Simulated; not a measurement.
Run report: GaH₂Cl, nudged elastic band

System: GaH₂Cl.
Method: RKS PBE0/def2-SVP.

One setting was made poor on purpose. It belongs to a series of runs on one base structure; here: band between the two ends.

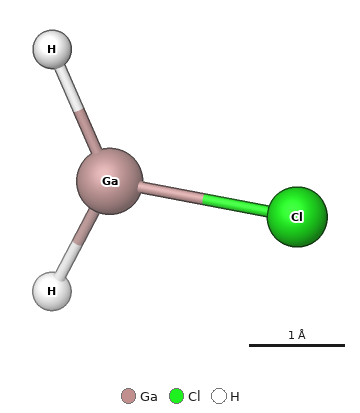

The structure as given in the input (ball-and-stick view, seen at a tilt). Sticks mark near contacts.

### The input
```yaml
crystal:
  periodic: [false, false, false]
  atoms:
    - { symbol: Ga, position_ang: [0.45405, 0.0, 0.077798] }
    - { symbol: Cl, position_ang: [0.821871, 0.0, 2.202847] }
    - { symbol: H, position_ang: [1.731139, 0.0, -0.81632] }
    - { symbol: H, position_ang: [-1.049461, 0.0, -0.334125] }
basis:
  gaussian: { orbitals: def2-SVP }
hamiltonian:
  xc: pbe0
neb:
  order_check: false
  images: 7
  f_tol: 0.05
  max_iterations: 60
  spring: 50.0
  final_atoms:
    - { symbol: Ga, position_ang: [-0.41490521, 0.0, -1.03445902] }
    - { symbol: Cl, position_ang: [1.40102994, 0.0, 1.30109094] }
    - { symbol: H, position_ang: [2.51610816, 0.0, 0.65553313] }
    - { symbol: H, position_ang: [-1.54463389, 0.0, 0.20803495] }
  initial_path:
    images:
      - { positions_ang: [[0.45405, 0.0, 0.077798], [0.821871, 0.0, 2.202847], [1.731139, 0.0, -0.81632], [-1.049461, 0.0, -0.334125]] }
      - { positions_ang: [[0.34049426, 0.0, 0.05842333], [1.00352335, 0.0, 2.12359841], [1.74074032, 0.0, -0.60526072], [-1.12715893, 0.0, -0.44656103]] }
      - { positions_ang: [[0.22693853, 0.0, 0.03904866], [1.1851757, 0.0, 2.04434983], [1.75034164, 0.0, -0.39420144], [-1.20485686, 0.0, -0.55899705]] }
      - { positions_ang: [[0.11338279, 0.0, 0.019674], [1.36682805, 0.0, 1.96510124], [1.75994296, 0.0, -0.18314216], [-1.2825548, 0.0, -0.67143308]] }
      - { positions_ang: [[-0.00017294, 0.0, 0.00029933], [1.54848039, 0.0, 1.88585265], [1.76954428, 0.0, 0.02791712], [-1.36025273, 0.0, -0.78386911]] }
      - { positions_ang: [[-0.10385601, 0.0, -0.25839026], [1.51161778, 0.0, 1.73966223], [1.95618525, 0.0, 0.18482112], [-1.40634802, 0.0, -0.53589309]] }
      - { positions_ang: [[-0.20753907, 0.0, -0.51707985], [1.47475517, 0.0, 1.5934718], [2.14282622, 0.0, 0.34172512], [-1.45244331, 0.0, -0.28791708]] }
      - { positions_ang: [[-0.31122214, 0.0, -0.77576944], [1.43789255, 0.0, 1.44728137], [2.32946719, 0.0, 0.49862913], [-1.4985386, 0.0, -0.03994106]] }
      - { positions_ang: [[-0.41490521, 0.0, -1.03445902], [1.40102994, 0.0, 1.30109094], [2.51610816, 0.0, 0.65553313], [-1.54463389, 0.0, 0.20803495]] }
```

Hardware: 1 thread of Intel Xeon (Granite Rapids), 32 GiB of memory available, shared host.

Command:
```bash
dft run input.yaml --threads 1 --pin off --max-ram 2048MiB --backend cpu --events-out ev --progress --plain --runs-dir out
```

### What the program printed
```
Engine: dft, x86_64-unknown-linux-gnu
Functional definition: PBE0
  parameter a = 0.25
  parameter kappa = 0.804
  parameter beta = 0.06672455060314922
  exchange = (1 - a)*pbe_x(kappa = kappa, mu = beta*pi^2/3) + a*exact_x
  correlation = pbe_c(beta = beta)
618 factors; integrals over basis functions are off by at most 3.1e-4 eV
mean field evaluation 1: about -64911.7986 eV, gradient 2.2e1 eV
mean field evaluation 2: about -64911.5385 eV, gradient 2.7e1 eV
mean field evaluation 4: about -64912.5729 eV, gradient 1.8e-1 eV
mean field evaluation 8: about -64912.5737 eV, gradient 4.1e-3 eV
mean field -64912.57373420 eV, -2385.4930854089 hartree, gradient 2.8e-5 eV, S^2 0.000000; 0 other end points of the search recorded, 0 dependent functions left out
the calculation of the forces begins
reference -64912.57375896 eV, -2385.4930863191 hartree; 25, 25 occupied and 35, 35 virtual orbitals, 618 factors
619 factors; integrals over basis functions are off by at most 1.1e-3 eV
mean field evaluation 16: about -64910.6129 eV, gradient 2.1e0 eV
mean field -64910.61171070 eV, -2385.4209823754 hartree, gradient 1.7e-5 eV, S^2 0.000000; 0 other end points of the search recorded, 0 dependent functions left out
[... from here on the field's lines of each further geometry are left out, up to the last ...]
NEB iter   1: max|band force component| = 9.726e0 eV/Å  barrier→ = 4.0409 eV  barrier← = 2.0789 eV  Δτ_max = 0.1968 Å  (231 SCF iters)
NEB iter   2: max|band force component| = 3.656e0 eV/Å  barrier→ = 2.8948 eV  barrier← = 0.9328 eV  Δτ_max = 0.2000 Å  (199 SCF iters)
NEB iter   3: max|band force component| = 2.851e0 eV/Å  barrier→ = 2.6455 eV  barrier← = 0.6835 eV  Δτ_max = 0.1916 Å  (197 SCF iters)
NEB iter   4: max|band force component| = 1.335e0 eV/Å  barrier→ = 2.4083 eV  barrier← = 0.4463 eV  Δτ_max = 0.0689 Å  (196 SCF iters)
NEB iter   5: max|band force component| = 4.610e-1 eV/Å  barrier→ = 2.3583 eV  barrier← = 0.3962 eV  CI = image 4  Δτ_max = 0.0663 Å  (186 SCF iters)
NEB iter   6: max|band force component| = 1.578e-1 eV/Å  barrier→ = 2.3804 eV  barrier← = 0.4184 eV  CI = image 4  Δτ_max = 0.0239 Å  (184 SCF iters)
NEB iter   7: max|band force component| = 1.020e-1 eV/Å  barrier→ = 2.3811 eV  barrier← = 0.4191 eV  CI = image 4  Δτ_max = 0.0091 Å  (179 SCF iters)
the calculation of the forces begins
reference -64910.58820801 eV, -2385.4201186674 hartree; 25, 25 occupied and 35, 35 virtual orbitals, 621 factors
619 factors; integrals over basis functions are off by at most 1.6e-3 eV
mean field -64910.19281712 eV, -2385.4055883201 hartree, gradient 7.9e-5 eV, S^2 0.000000; 1 other end points of the search recorded, 0 dependent functions left out
the calculation of the forces begins
reference -64910.19284029 eV, -2385.4055891718 hartree; 25, 25 occupied and 35, 35 virtual orbitals, 619 factors
NEB iter   8: max|band force component| = 3.483e-2 eV/Å  barrier→ = 2.3809 eV  barrier← = 0.4189 eV  CI = image 4  Δτ_max = 0.0000 Å  (355 SCF iters)
```

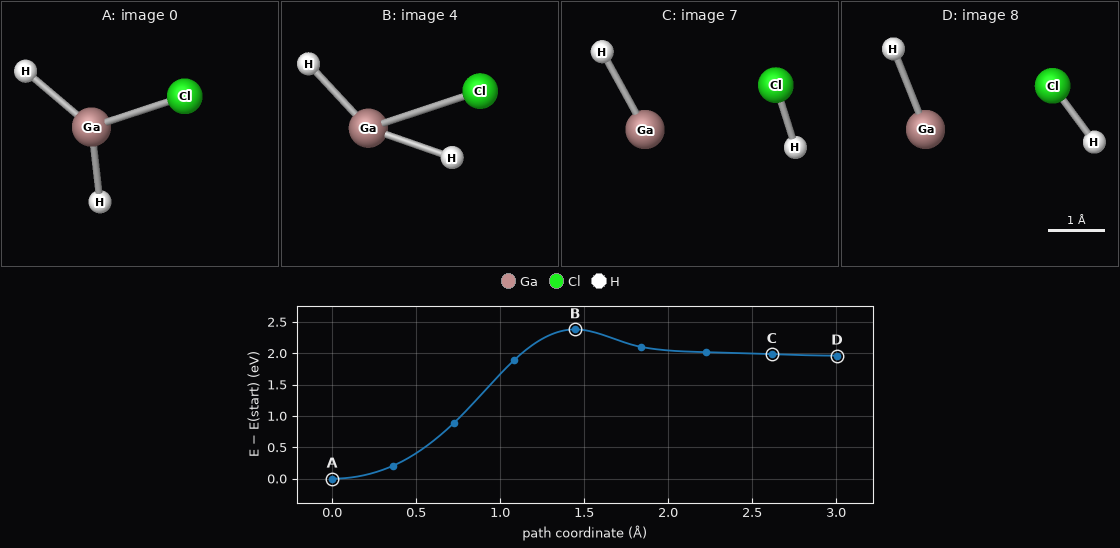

Images of the last band (counted from 0; ball-and-stick, seen at a tilt) above the energy along the path; the line is a cubic interpolation that uses the forces. The highest image is number 4, 2.381 eV above the start and 0.419 eV above the end (the climbing image); the end lies 1.962 eV above the start. The path is 3.01 Å long. The band converged in 8 iterations.

```
Total energy: -64910.19284029 eV, -2385.4055891718 hartree
Atom 0 at     0.244979    -0.000000    -0.552827 Å, force    -0.016877    -0.000000     0.005460 eV/Å
Atom 1 at     1.315654    -0.000000     1.804663 Å, force    -0.010729    -0.000000    -0.036651 eV/Å
Atom 2 at     1.730109     0.000000     0.206107 Å, force     0.009631     0.000000     0.024329 eV/Å
Atom 3 at    -1.333143     0.000000    -0.327744 Å, force     0.017974     0.000000     0.006862 eV/Å
Dipole moment:    -0.175631    -0.000000    -0.482409 e Å
this run last wrote the band of iteration 8 to [file]
```

### The last band as extended XYZ (Å, eV, eV/Å)
```
4
Properties=species:S:1:pos:R:3:forces:R:3 image=0 energy=-64912.57373
Ga    0.4541    0.0000    0.0778    0.0000   0.0000   0.0003
Cl    0.8219    0.0000    2.2028    0.0006   0.0000   0.0000
H     1.7311    0.0000   -0.8163   -0.0011   0.0000   0.0007
H    -1.0495    0.0000   -0.3341    0.0005   0.0000  -0.0009
4
Properties=species:S:1:pos:R:3:forces:R:3 image=1 energy=-64912.36846
Ga    0.3610    0.0000   -0.0044    0.1950   0.0000   0.4617
Cl    0.9634    0.0000    2.0737   -0.4143   0.0000   0.4195
H     1.7960    0.0000   -0.5701   -0.0651   0.0000  -0.8528
H    -1.1628    0.0000   -0.3690    0.2845   0.0000  -0.0284
4
Properties=species:S:1:pos:R:3:forces:R:3 image=2 energy=-64911.68882
Ga    0.3054    0.0000   -0.1452    0.2289   0.0000   1.4075
Cl    1.0750    0.0000    1.9498   -0.8923   0.0000   0.5783
H     1.8219    0.0000   -0.2991    0.2621   0.0000  -1.8018
H    -1.2447    0.0000   -0.3753    0.4012   0.0000  -0.1840
4
Properties=species:S:1:pos:R:3:forces:R:3 image=3 energy=-64910.67833
Ga    0.2767    0.0000   -0.3433    0.1829   0.0000   1.4612
Cl    1.1859    0.0000    1.8724   -0.8838   0.0000   0.4520
H     1.7891    0.0000   -0.0354    0.4045   0.0000  -1.7047
H    -1.2940    0.0000   -0.3635    0.2964   0.0000  -0.2085
4
Properties=species:S:1:pos:R:3:forces:R:3 image=4 energy=-64910.19282
Ga    0.2450    0.0000   -0.5528   -0.0169   0.0000   0.0055
Cl    1.3157    0.0000    1.8047   -0.0107   0.0000  -0.0367
H     1.7301    0.0000    0.2061    0.0096   0.0000   0.0243
H    -1.3331    0.0000   -0.3277    0.0180   0.0000   0.0069
4
Properties=species:S:1:pos:R:3:forces:R:3 image=5 energy=-64910.47090
Ga    0.1030    0.0000   -0.7829   -0.1201   0.0000  -0.3816
Cl    1.5013    0.0000    1.7159    0.1667   0.0000  -0.0567
H     1.7754    0.0000    0.3896    0.0749   0.0000   0.3691
H    -1.4222    0.0000   -0.1925   -0.1215   0.0000   0.0692
4
Properties=species:S:1:pos:R:3:forces:R:3 image=6 energy=-64910.55552
Ga   -0.1178    0.0000   -0.9131   -0.0297   0.0000  -0.0316
Cl    1.5944    0.0000    1.6737    0.0027   0.0000   0.0035
H     2.0427    0.0000    0.4552    0.0510   0.0000   0.0254
H    -1.5617    0.0000   -0.0856   -0.0241   0.0000   0.0027
4
Properties=species:S:1:pos:R:3:forces:R:3 image=7 energy=-64910.58819
Ga   -0.2726    0.0000   -0.9561   -0.0266   0.0000  -0.0183
Cl    1.5038    0.0000    1.5088   -0.0360   0.0000  -0.0301
H     2.3305    0.0000    0.5208    0.0702   0.0000   0.0318
H    -1.6041    0.0000    0.0568   -0.0076   0.0000   0.0166
4
Properties=species:S:1:pos:R:3:forces:R:3 image=8 energy=-64910.61171
Ga   -0.4149    0.0000   -1.0345    0.0017   0.0000   0.0013
Cl    1.4010    0.0000    1.3011   -0.0004   0.0000  -0.0075
H     2.5161    0.0000    0.6555   -0.0013   0.0000   0.0043
H    -1.5446    0.0000    0.2080    0.0000   0.0000   0.0019
```

### Summary

- outcome: converged
- highest image above the start: 2.381 eV
- highest image above the end: 0.419 eV
- wall time: 49 s
- peak memory: 0.14 GiB

### Notes

A deliberately poor setting: spring. Whether the highest image is a saddle point, and of what order, was not checked.
